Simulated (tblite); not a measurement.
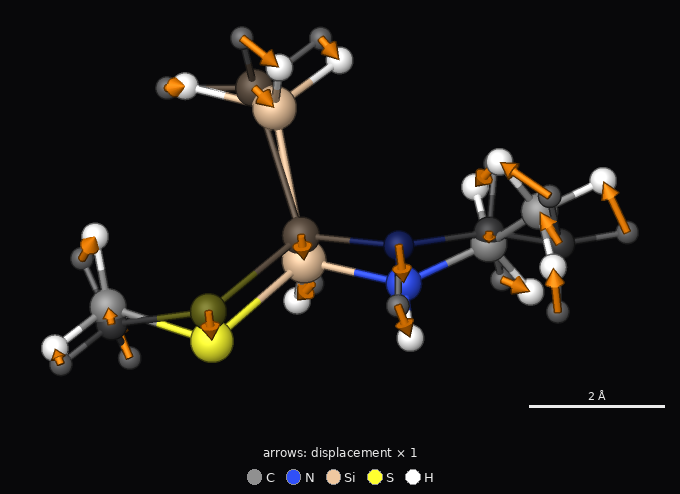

A relaxation of C3H13NSSi2. The starting structure is drawn faded, the final one solid; orange arrows show the displacements, at their true length. The two geometries are superimposed by the best rigid fit.

Style: ball-and-stick. Shown at a tilt.

Level of theory: GFN2-xTB geometry optimisation, gas phase (tblite). 

Describe the change and its energy.

Over 155 geometry steps the energy falls by 0.259 eV. An H atom moves most after the best rigid fit: 0.93 Å. By element the largest moves are H 0.93 Å, N 0.65 Å, C 0.57 Å, S 0.50 Å, Si 0.46 Å. Near-neighbour distances that change, for instance: C–N 1.473 → 1.440 Å, S–Si 2.136 → 2.160 Å, H–Si 1.487 → 1.467 Å, H–N 1.024 → 1.008 Å. Among the angles between lasting bonds that change: Si–N–H 108.0° → 120.5°, N–Si–H 107.2° → 113.3°, Si–S–C 103.9° → 98.4°.

The GFN2-xTB geometry optimisation behind this (20 atoms in its input) took 2.6 s on one thread of Arm Neoverse N1, with a peak memory of 0.18 GiB. The host was shared, so the time is rough.
